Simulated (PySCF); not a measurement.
Single-point calculation, with input and output: AlBH$_{2}$ClF

- system: AlBH$_{2}$ClF
- method: RKS PBE-D4/def2-TZVPP, density fitting (PySCF 2.14.0)

The geometry comes from this level: PBE0-D4/def2-TZVP.

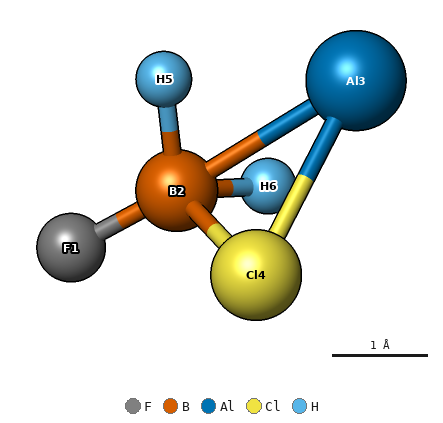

**Figure 1.** The input geometry (ball-and-stick view, seen at a tilt; atoms are numbered from 1 in the order of the input). Sticks mark near contacts. Bond lengths as drawn: Al–B 2.30 Å, Al–Cl 2.48 Å, B–Cl 1.96 Å, B–F 1.34 Å and B–H 1.26 Å.

**Input**
```python
import json, numpy as np
from pyscf import gto, scf, dft, mp, cc
EV, BOHR = 27.211386245988, 0.529177210903
mol = gto.M(atom="""
F -0.304036 -1.895570 -0.955512
B -0.148901 -0.704069 -0.369785
Al 0.137708 1.254187 0.796614
Cl -0.270192 0.811909 -1.608058
H 0.966437 -0.492366 0.172082
H -1.012843 -0.390749 0.489856
""", basis="def2-tzvpp", charge=0, spin=0, max_memory=4335, verbose=0)
def mean_field(mol, dm=None):
    mf = dft.RKS(mol, xc="pbe").density_fit()
    mf.conv_tol = 1e-9; mf.grids.level = 4
    mf.kernel(dm0=dm)
    if not mf.converged: mf = mf.newton().run(mf.mo_coeff, mf.mo_occ)
    assert mf.converged
    return mf
def d4(mol):
    from pyscf.dispersion.dftd4 import DFTD4Dispersion
    real = gto.M(atom=[(mol.atom_pure_symbol(i), mol.atom_coord(i)) for i in range(6)], unit='B', charge=mol.charge, spin=None, basis='def2-svp', verbose=0)
    r = DFTD4Dispersion(real, xc="pbe", atm=True).get_dispersion(grad=True); return r["energy"], r["gradient"]
def energy_and_gradient(mol, dm=None):
    mf = mean_field(mol, dm); e, g = d4(mol)
    return mf, (mf.e_tot + e) * EV, (mf.nuc_grad_method().kernel()[:6] + g) * EV / BOHR
out = {}
mf = mean_field(mol); e = d4(mol)[0]
out.update(energy=(mf.e_tot + e) * EV, converged=True, dispersion=e * EV)
out['s2'] = mf.spin_square()[0]; out['nelec'] = mol.nelec
print(f"Total energy {out['energy']:.6f} eV, <S^2> {out['s2']:.4f}")
json.dump(out, open("out.json", "w"), default=float)
```

Machine: 2 threads of AMD EPYC, 23 GiB of memory available, shared host.

Launched with:
```bash
OMP_NUM_THREADS=2 python run.py
```

**What the program printed**
```
Total energy -22537.139421 eV, <S^2> 0.0000
```

**Results in brief**

| quantity | value |
| --- | --- |
| outcome | converged |
| total energy | −22537.1394 eV |
| dispersion energy | −0.1369 eV |
| wall time | 5.6 s (CPU time 11 s) |
| peak memory | 0.6 GiB |
